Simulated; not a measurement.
**Zn2CdSe3: what a guessed cell relaxes into**

Aim: relax a trial structure of Zn2CdSe3 and see where it ends.

Computed with an electronic-structure code (DFT PBE, scalar-relativistic, plane waves, PAW, unless a step's input says otherwise).

## Step 1: The system as given

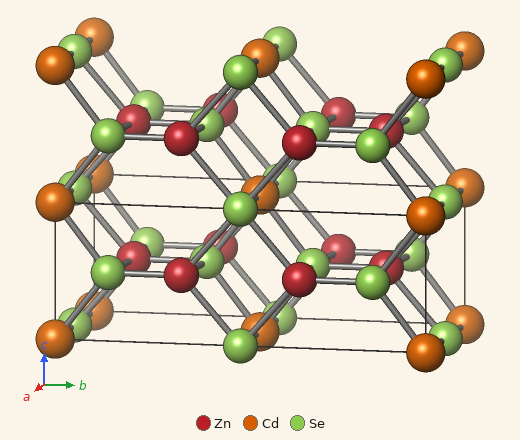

The starting structure, seen slightly off an axis (zinc red, cadmium orange, selenium green). 1×1×2 cells are drawn. Atoms on the faces are drawn again on the opposite ones. The cell drawn here is the conventional one.

Coordinates:

```
Zn Cd Se
1.0
     2.67677   -5.75491    0.00000
     2.67677    5.75491    0.00000
     0.00000    0.00000    4.20108
Zn Cd Se
2 1 3
Direct
  0.65950 0.34050 0.50000
  0.34050 0.65950 0.50000
  0.00000 0.00000 0.00000
  0.50000 0.50000 0.00000
  0.85690 0.14310 0.50000
  0.14310 0.85690 0.50000
```

Recipe of the guess: species swapped into a database cell of Li2PrO3 (Cmmm, No. 65), with Zn on the Li sites, Cd on the Pr sites and Se on the O sites. Its size is a rough estimate.

## Step 2: A first look at the guess

input.yaml

```yaml
crystal:
  lattice:
    - [2.67677238, -5.75491021, 0.0]
    - [2.67677238, 5.75491021, 0.0]
    - [0.0, 0.0, 4.20108391]
  atoms:
    - { symbol: Zn, position: [0.6595, 0.3405, 0.5] }
    - { symbol: Zn, position: [0.3405, 0.6595, 0.5] }
    - { symbol: Cd, position: [0.0, 0.0, 0.0] }
    - { symbol: Se, position: [0.5, 0.5, 0.0] }
    - { symbol: Se, position: [0.85689999, 0.14310001, 0.5] }
    - { symbol: Se, position: [0.14310001, 0.85689999, 0.5] }
basis:
  ecutwfc: 420
kpoints:
  mp_grid: { grid: [4, 4, 4] }
hamiltonian:
  xc: pbe
scf:
  occupations: { method: gaussian, width: 0.1 }
  lower_state_search: "off"
output:
  forces: true
  stress: true
  eigenvalues: true
```

The run is started by

```bash
$ dft run input.yaml --threads 1 --pin off --max-ram 2560MiB --backend cpu --events-out ev --progress --plain --runs-dir out
```

Log, shortened:

```text
[...]
SCF converged after 8 iterations
Free energy (F): -31301.585233 eV
[...]
E sigma→0 (E₀):  -31301.583625 eV
Entropy (-TS):   -0.003217 eV (-0.536 meV/atom)
Fermi energy:    9.229401 eV
[...]
--- Forces (eV/Å), atoms counted from 1 ---
  atom   1  Zn     0.00000000     1.67187753     0.00000000
  atom   2  Zn     0.00000000    -1.67187753     0.00000000
  atom   3  Cd     0.00000000     0.00000000     0.00000000
  atom   4  Se     0.00000000     0.00000000     0.00000000
  atom   5  Se     0.00000000    -0.01216326     0.00000000
  atom   6  Se     0.00000000     0.01216326     0.00000000
[...]
--- Stress (GPa, compression-positive) ---
        8.106492       0.000000       0.000000
        0.000000      10.431536       0.000000
        0.000000       0.000000       4.742527
  P = ⅓ Tr σ = 7.7602 GPa (77.602 kbar)
--- Band table (eV; the first three rows and the last of 21) ---
[...]
```

Run time: 9.9 s. Hardware: 1 thread of Arm Neoverse V1, shared host; peak memory 0.46 GiB.

Read-out: pressure 7.8 GPa, largest force 1.67 eV/Å, gap on this mesh none (metal). A guess like this is first relaxed loosely on the coarse mesh.

(Continued in part 2 of 4.)
